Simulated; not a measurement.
# Run report: BH$_{2}$ClOF, nudged elastic band (part 1 of 2)

System: BH$_{2}$ClOF, multiplicity 2.
Method: UHF/def2-SVP.

The run did not end well. It belongs to a series of runs on one base structure; here: band between the two ends.

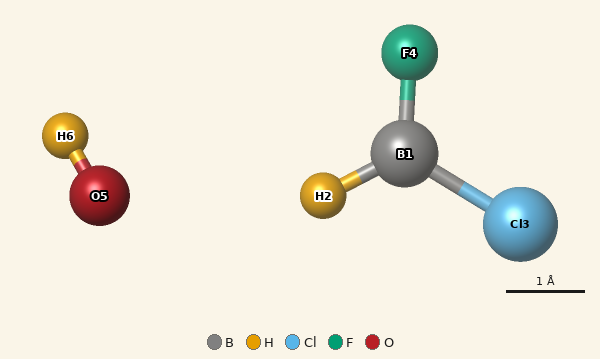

*The starting structure (ball-and-stick view, seen on its broad side; atoms are numbered from 1 in the order of the input).*

## Outcome

| quantity | value |
| --- | --- |
| outcome | not converged |
| highest image above the start (band not converged) | 0.000 eV |
| highest image above the end | 0.031 eV |
| hardware | 1 thread of Arm Neoverse N1, 24 GiB of memory available, shared host |
| wall time | 10 min |
| peak memory | 0.17 GiB |

## Diagnosis

The run did not converge: “NEB band did not converge after 60 iterations: max|band force component| = 3.80e0 eV/Å (threshold 5.0e-2); raise `neb.max_iterations` in a new run, which can start from the last band evaluated (`neb.initial_path`, with `crystal.atoms` and `neb.final_atoms` set to its first and last images), add images, or start from endpoints closer to local minima …” Its last values aren't those of a finished run.

## Input
```yaml
crystal:
  periodic: [false, false, false]
  atoms:
    - { symbol: B, position_ang: [0.210414, 0.00722, -0.334944] }
    - { symbol: H, position_ang: [0.50284, -0.085677, 0.810731] }
    - { symbol: Cl, position_ang: [1.419158, 0.376389, -1.55493] }
    - { symbol: F, position_ang: [-1.023802, -0.165738, -0.718599] }
    - { symbol: O, position_ang: [-0.178385, -0.220364, 3.649789] }
    - { symbol: H, position_ang: [-0.976925, -0.712929, 3.835051] }
magnetization:
  spin_polarized: true
  initial_magnetization: 1
basis:
  gaussian: { orbitals: def2-SVP }
hamiltonian:
  xc: hf
neb:
  order_check: false
  images: 5
  f_tol: 0.05
  max_iterations: 60
  final_atoms:
    - { symbol: B, position_ang: [-0.18609845, -0.50249448, 0.14663838] }
    - { symbol: H, position_ang: [0.87027167, 0.02050761, 2.09199874] }
    - { symbol: Cl, position_ang: [1.23844852, 0.33334208, -0.61731691] }
    - { symbol: F, position_ang: [-1.40420109, -0.07211551, -0.16264603] }
    - { symbol: O, position_ang: [-0.03836778, -0.01436417, 1.81418277] }
    - { symbol: H, position_ang: [-0.52675287, -0.56597452, 2.41424104] }
  initial_path:
    images:
      - { positions_ang: [[0.210414, 0.00722, -0.334944], [0.50284, -0.085677, 0.810731], [1.419158, 0.376389, -1.55493], [-1.023802, -0.165738, -0.718599], [-0.178385, -0.220364, 3.649789], [-0.976925, -0.712929, 3.835051]] }
      - { positions_ang: [[0.13630223, 0.0011787, -0.22379444], [0.3308583, -0.05516632, 1.01995622], [1.47689831, 0.29461881, -1.34725074], [-1.06564256, -0.15283311, -0.69944061], [-0.12365067, -0.13987566, 3.3492985], [-0.80146561, -0.74902141, 3.58832909]] }
      - { positions_ang: [[0.06219045, -0.0048626, -0.11264489], [0.1588766, -0.02465565, 1.22918144], [1.53463862, 0.21284862, -1.13957149], [-1.10748312, -0.13992822, -0.68028222], [-0.06891634, -0.05938733, 3.04880799], [-0.62600622, -0.78511383, 3.34160717]] }
      - { positions_ang: [[-0.01192132, -0.0109039, -0.00149533], [-0.0131051, 0.00585503, 1.43840665], [1.59237893, 0.13107843, -0.93189223], [-1.14932368, -0.12702333, -0.66112384], [-0.014182, 0.02110101, 2.74831749], [-0.45054683, -0.82120624, 3.09488526]] }
      - { positions_ang: [[-0.06998036, -0.17476743, 0.04788257], [0.28135383, 0.01073922, 1.65627068], [1.47440212, 0.19849965, -0.82703379], [-1.23428282, -0.10872072, -0.49496457], [-0.02224393, 0.00927928, 2.43693925], [-0.47594884, -0.736129, 2.86800385]] }
      - { positions_ang: [[-0.1280394, -0.33863096, 0.09726047], [0.57581275, 0.01562342, 1.87413471], [1.35642532, 0.26592086, -0.72217535], [-1.31924195, -0.09041812, -0.3288053], [-0.03030585, -0.00254245, 2.12556101], [-0.50135086, -0.65105176, 2.64112245]] }
      - { positions_ang: [[-0.18609845, -0.50249448, 0.14663838], [0.87027167, 0.02050761, 2.09199874], [1.23844852, 0.33334208, -0.61731691], [-1.40420109, -0.07211551, -0.16264603], [-0.03836778, -0.01436417, 1.81418277], [-0.52675287, -0.56597452, 2.41424104]] }
```

Launch command:
```bash
dft run input.yaml --threads 1 --pin off --max-ram 2048MiB --backend cpu --events-out ev --progress --plain --runs-dir out
```

## The program's output
```
Engine: dft, aarch64-unknown-linux-gnu
Functional definition: HF
  exchange = exact_x
  correlation = 0
723 factors; integrals over basis functions are off by at most 3.9e-4 eV
mean field evaluation 1: about -17927.3198 eV, gradient 3.8e1 eV
mean field evaluation 2: about -17927.4097 eV, gradient 3.8e1 eV
mean field evaluation 4: about -17933.4580 eV, gradient 2.0e1 eV
mean field evaluation 8: about -17942.7337 eV, gradient 1.5e0 eV
mean field evaluation 16: about -17942.7551 eV, gradient 1.2e-2 eV
mean field evaluation 32: about -17942.7711 eV, gradient 3.6e-2 eV
mean field evaluation 64: about -17942.7634 eV, gradient 1.7e-2 eV
mean field evaluation 96: about -17942.7508 eV, gradient 6.2e-1 eV
mean field evaluation 128: about -17929.9767 eV, gradient 2.2e1 eV
mean field evaluation 160: about -17942.7555 eV, gradient 5.9e-2 eV
mean field evaluation 192: about -17935.3217 eV, gradient 8.1e0 eV
mean field evaluation 224: about -17935.3022 eV, gradient 1.2e1 eV
mean field evaluation 256: about -17942.7587 eV, gradient 1.7e-1 eV
mean field -17942.77152402 eV, -659.3846914602 hartree, gradient 1.9e-8 eV, S^2 0.754793; 3 other end points of the search recorded, 0 dependent functions left out
the calculation of the forces begins
reference -17942.77152402 eV, -659.3846914602 hartree; 21, 20 occupied and 49, 50 virtual orbitals, 723 factors
726 factors; integrals over basis functions are off by at most 1.2e-3 eV
mean field -17942.80227030 eV, -659.3858213655 hartree, gradient 2.3e-5 eV, S^2 0.752523; 0 other end points of the search recorded, 0 dependent functions left out
[... from here on the field's lines of each further geometry are left out, up to the last ...]
NEB iter   1: max|band force component| = 5.052e1 eV/Å  barrier→ = 6.3574 eV  barrier← = 6.3882 eV  Δτ_max = 0.2000 Å  (1366 SCF iters)
NEB iter   2: max|band force component| = 2.719e0 eV/Å  barrier→ = 1.1494 eV  barrier← = 1.1802 eV  Δτ_max = 0.2000 Å  (342 SCF iters)
NEB iter   3: max|band force component| = 5.598e0 eV/Å  barrier→ = 1.2909 eV  barrier← = 1.3216 eV  Δτ_max = 0.1005 Å  (363 SCF iters)
NEB iter   4: max|band force component| = 1.656e0 eV/Å  barrier→ = 1.1645 eV  barrier← = 1.1952 eV  Δτ_max = 0.1995 Å  (352 SCF iters)
NEB iter   5: max|band force component| = 4.046e0 eV/Å  barrier→ = 1.1764 eV  barrier← = 1.2071 eV  Δτ_max = 0.1018 Å  (338 SCF iters)
NEB iter   6: max|band force component| = 1.913e0 eV/Å  barrier→ = 1.0806 eV  barrier← = 1.1113 eV  Δτ_max = 0.2000 Å  (318 SCF iters)
NEB iter   7: max|band force component| = 2.045e0 eV/Å  barrier→ = 1.1240 eV  barrier← = 1.1547 eV  Δτ_max = 0.1997 Å  (320 SCF iters)
NEB iter   8: max|band force component| = 1.863e0 eV/Å  barrier→ = 0.8828 eV  barrier← = 0.9135 eV  Δτ_max = 0.2000 Å  (316 SCF iters)
NEB iter   9: max|band force component| = 2.243e0 eV/Å  barrier→ = 0.7722 eV  barrier← = 0.8029 eV  Δτ_max = 0.1013 Å  (337 SCF iters)
NEB iter  10: max|band force component| = 1.110e0 eV/Å  barrier→ = 0.6093 eV  barrier← = 0.6400 eV  Δτ_max = 0.2000 Å  (335 SCF iters)
NEB iter  11: max|band force component| = 9.644e-1 eV/Å  barrier→ = 0.4157 eV  barrier← = 0.4464 eV  Δτ_max = 0.0997 Å  (331 SCF iters)
NEB iter  12: max|band force component| = 1.278e0 eV/Å  barrier→ = 0.3679 eV  barrier← = 0.3986 eV  Δτ_max = 0.0506 Å  (338 SCF iters)
NEB iter  13: max|band force component| = 1.127e0 eV/Å  barrier→ = 0.2704 eV  barrier← = 0.3012 eV  Δτ_max = 0.0501 Å  (335 SCF iters)
NEB iter  14: max|band force component| = 1.464e0 eV/Å  barrier→ = 0.1364 eV  barrier← = 0.1672 eV  Δτ_max = 0.0250 Å  (332 SCF iters)
NEB iter  15: max|band force component| = 1.809e0 eV/Å  barrier→ = 0.0783 eV  barrier← = 0.1090 eV  Δτ_max = 0.0502 Å  (333 SCF iters)
NEB iter  16: max|band force component| = 2.170e0 eV/Å  barrier→ = 0.0734 eV  barrier← = 0.1042 eV  Δτ_max = 0.0501 Å  (348 SCF iters)
NEB iter  17: max|band force component| = 1.886e0 eV/Å  barrier→ = 0.0752 eV  barrier← = 0.1059 eV  Δτ_max = 0.0506 Å  (305 SCF iters)
NEB iter  18: max|band force component| = 1.399e0 eV/Å  barrier→ = 0.0834 eV  barrier← = 0.1142 eV  Δτ_max = 0.0250 Å  (306 SCF iters)
NEB iter  19: max|band force component| = 1.325e0 eV/Å  barrier→ = 0.0900 eV  barrier← = 0.1207 eV  Δτ_max = 0.0501 Å  (302 SCF iters)
NEB iter  20: max|band force component| = 1.232e0 eV/Å  barrier→ = 0.1068 eV  barrier← = 0.1376 eV  Δτ_max = 0.1022 Å  (301 SCF iters)
NEB iter  21: max|band force component| = 1.409e0 eV/Å  barrier→ = 0.1616 eV  barrier← = 0.1924 eV  Δτ_max = 0.0503 Å  (299 SCF iters)
NEB iter  22: max|band force component| = 1.096e0 eV/Å  barrier→ = 0.1877 eV  barrier← = 0.2184 eV  Δτ_max = 0.0998 Å  (298 SCF iters)
NEB iter  23: max|band force component| = 9.892e-1 eV/Å  barrier→ = 0.2315 eV  barrier← = 0.2623 eV  Δτ_max = 0.0995 Å  (293 SCF iters)
NEB iter  24: max|band force component| = 1.151e0 eV/Å  barrier→ = 0.2979 eV  barrier← = 0.3286 eV  Δτ_max = 0.0507 Å  (290 SCF iters)
NEB iter  25: max|band force component| = 8.054e-1 eV/Å  barrier→ = 0.3326 eV  barrier← = 0.3634 eV  Δτ_max = 0.1010 Å  (287 SCF iters)
NEB iter  26: max|band force component| = 1.116e0 eV/Å  barrier→ = 0.4114 eV  barrier← = 0.4421 eV  Δτ_max = 0.1013 Å  (281 SCF iters)
NEB iter  27: max|band force component| = 1.310e0 eV/Å  barrier→ = 0.4743 eV  barrier← = 0.5051 eV  Δτ_max = 0.2000 Å  (282 SCF iters)
NEB iter  28: max|band force component| = 8.440e0 eV/Å  barrier→ = 0.9222 eV  barrier← = 0.9530 eV  Δτ_max = 0.0998 Å  (275 SCF iters)
NEB iter  29: max|band force component| = 3.794e0 eV/Å  barrier→ = 0.4320 eV  barrier← = 0.4628 eV  Δτ_max = 0.2000 Å  (275 SCF iters)
NEB iter  30: max|band force component| = 4.118e0 eV/Å  barrier→ = 0.7270 eV  barrier← = 0.7578 eV  Δτ_max = 0.1007 Å  (283 SCF iters)
NEB iter  31: max|band force component| = 1.275e0 eV/Å  barrier→ = 0.2154 eV  barrier← = 0.2462 eV  Δτ_max = 0.2000 Å  (247 SCF iters)
NEB iter  32: max|band force component| = 1.255e0 eV/Å  barrier→ = 0.1354 eV  barrier← = 0.1662 eV  Δτ_max = 0.2000 Å  (259 SCF iters)
NEB iter  33: max|band force component| = 2.668e0 eV/Å  barrier→ = 0.2725 eV  barrier← = 0.3033 eV  Δτ_max = 0.1004 Å  (290 SCF iters)
NEB iter  34: max|band force component| = 1.976e0 eV/Å  barrier→ = 0.2556 eV  barrier← = 0.2863 eV  Δτ_max = 0.0497 Å  (288 SCF iters)
NEB iter  35: max|band force component| = 2.059e0 eV/Å  barrier→ = 0.3151 eV  barrier← = 0.3459 eV  Δτ_max = 0.1028 Å  (262 SCF iters)
NEB iter  36: max|band force component| = 2.248e0 eV/Å  barrier→ = 0.4346 eV  barrier← = 0.4654 eV  Δτ_max = 0.1009 Å  (292 SCF iters)
NEB iter  37: max|band force component| = 2.330e0 eV/Å  barrier→ = 0.6172 eV  barrier← = 0.6480 eV  Δτ_max = 0.1991 Å  (280 SCF iters)
NEB iter  38: max|band force component| = 3.699e0 eV/Å  barrier→ = 2.0663 eV  barrier← = 2.0971 eV  Δτ_max = 0.1016 Å  (287 SCF iters)
NEB iter  39: max|band force component| = 3.309e0 eV/Å  barrier→ = 2.7259 eV  barrier← = 2.7567 eV  Δτ_max = 0.0996 Å  (285 SCF iters)
NEB iter  40: max|band force component| = 6.197e0 eV/Å  barrier→ = 2.6500 eV  barrier← = 2.6808 eV  Δτ_max = 0.0499 Å  (285 SCF iters)
NEB iter  41: max|band force component| = 5.965e0 eV/Å  barrier→ = 1.8211 eV  barrier← = 1.8518 eV  Δτ_max = 0.0996 Å  (296 SCF iters)
NEB iter  42: max|band force component| = 2.963e0 eV/Å  barrier→ = 0.7659 eV  barrier← = 0.7966 eV  Δτ_max = 0.2000 Å  (253 SCF iters)
NEB iter  43: max|band force component| = 3.236e0 eV/Å  barrier→ = 0.2450 eV  barrier← = 0.2758 eV  Δτ_max = 0.1991 Å  (251 SCF iters)
NEB iter  44: max|band force component| = 3.257e0 eV/Å  barrier→ = 0.0531 eV  barrier← = 0.0839 eV  Δτ_max = 0.1980 Å  (248 SCF iters)
NEB iter  45: max|band force component| = 3.183e0 eV/Å  barrier→ = 0.0000 eV  barrier← = 0.0307 eV  Δτ_max = 0.1975 Å  (241 SCF iters)
NEB iter  46: max|band force component| = 2.498e0 eV/Å  barrier→ = 0.0000 eV  barrier← = 0.0307 eV  Δτ_max = 0.1978 Å  (277 SCF iters)
NEB iter  47: max|band force component| = 2.053e0 eV/Å  barrier→ = 0.2582 eV  barrier← = 0.2889 eV  Δτ_max = 0.2000 Å  (268 SCF iters)
NEB iter  48: max|band force component| = 2.997e0 eV/Å  barrier→ = 0.0000 eV  barrier← = 0.0307 eV  Δτ_max = 0.1018 Å  (250 SCF iters)
NEB iter  49: max|band force component| = 2.242e0 eV/Å  barrier→ = 0.0000 eV  barrier← = 0.0307 eV  Δτ_max = 0.1025 Å  (278 SCF iters)
NEB iter  50: max|band force component| = 3.059e0 eV/Å  barrier→ = 0.2771 eV  barrier← = 0.3079 eV  Δτ_max = 0.1913 Å  (279 SCF iters)
NEB iter  51: max|band force component| = 3.961e0 eV/Å  barrier→ = 0.9463 eV  barrier← = 0.9770 eV  Δτ_max = 0.1999 Å  (335 SCF iters)
NEB iter  52: max|band force component| = 3.705e0 eV/Å  barrier→ = 1.7001 eV  barrier← = 1.7308 eV  Δτ_max = 0.1951 Å  (345 SCF iters)
NEB iter  53: max|band force component| = 3.515e0 eV/Å  barrier→ = 2.4752 eV  barrier← = 2.5059 eV  Δτ_max = 0.1888 Å  (341 SCF iters)
NEB iter  54: max|band force component| = 3.433e0 eV/Å  barrier→ = 2.4722 eV  barrier← = 2.5030 eV  Δτ_max = 0.2000 Å  (319 SCF iters)
NEB iter  55: max|band force component| = 3.932e0 eV/Å  barrier→ = 2.3219 eV  barrier← = 2.3527 eV  Δτ_max = 0.2000 Å  (369 SCF iters)
NEB iter  56: max|band force component| = 3.203e0 eV/Å  barrier→ = 1.8262 eV  barrier← = 1.8570 eV  Δτ_max = 0.2000 Å  (305 SCF iters)
NEB iter  57: max|band force component| = 3.558e0 eV/Å  barrier→ = 1.1916 eV  barrier← = 1.2223 eV  Δτ_max = 0.1993 Å  (301 SCF iters)
NEB iter  58: max|band force component| = 2.598e0 eV/Å  barrier→ = 0.7572 eV  barrier← = 0.7879 eV  Δτ_max = 0.1916 Å  (314 SCF iters)
```
